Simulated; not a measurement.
# Breaking a chain at one bond: linear Co chain

Runs of a linear Co chain, by PBE; each point is a run of its own. The vertical scale is logarithmic.

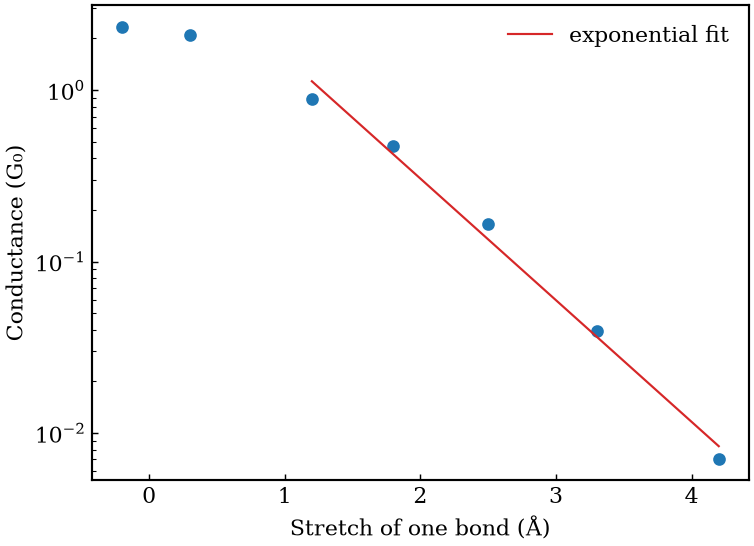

With the bond near its usual length the chain conducts 2.33 G₀; stretched by 4.2 Å it has 0.0071 G₀ left. Beyond 0.9 Å of stretch the conductance falls by a factor e for every 0.61 Å, which is a decay of β = 1.63 per Å.

Unless a measurement is named, the values are calculated.

Wall times in the study that this comes from, which may hold more runs than are used here (SCF, transmission and DOS, PBE, spin-polarised, Co, 13 atoms, cutoff 420 eV), all on 4 threads of Arm Neoverse V1, shared host:

| k-mesh | runs | wall time |
| --- | --- | --- |
| 1×1×5 | 2 | 23 to 24 min each |
| 1×1×4 | 5 | 7.1 to 8.1 min each |
